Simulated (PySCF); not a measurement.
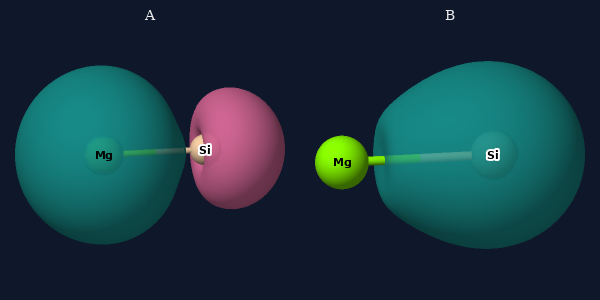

*MgSi (charge −1, quartet). Two frontier β-spin orbitals, each drawn at the value that holds 80 % of its norm (teal and pink are the two phases), in no order; of a degenerate pair one member is drawn.*

Level of theory: PBE0/aug-pcseg-1, non-relativistic, at a bond length of 2.732 Å (PySCF).

### Label each orbital by symmetry, say whether it is occupied, and order them by energy.

Orbital B: σ, occupied in this spin, −5.45 eV; mainly on Si (95 %).
Orbital A: σ, occupied in this spin, −1.02 eV; mainly on Mg (80 %).
